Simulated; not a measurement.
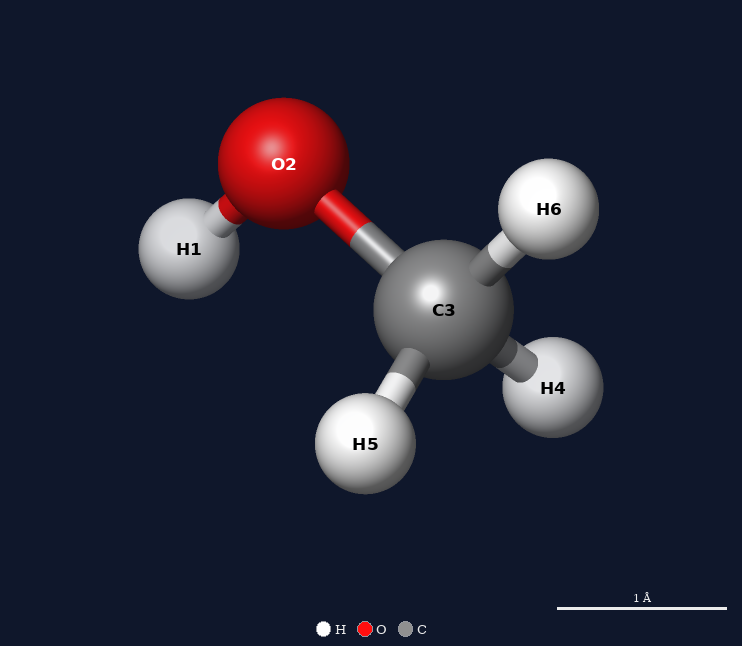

The view is orthographic, and the bar gives the scale. The computed structure is the end point of a PBE0-D4/def2-TZVP optimisation.

Reconstruct the coordinates (Å) as seen: x to the right, y up, z towards the viewer, origin at the mean of the atomic positions.

```xyz
6
CH4O
H   -1.24   0.27  -0.95
O   -0.68   0.77  -0.37
C    0.28  -0.10   0.20
H    0.93  -0.56  -0.55
H   -0.19  -0.89   0.80
H    0.90   0.50   0.87
```

Run time: the PBE0-D4/def2-TZVP relaxation behind this (6 atoms in its input) took 2.5 s (wall time) on 4 threads of AMD EPYC 7R13. The host was shared with other jobs. The program was a development build.
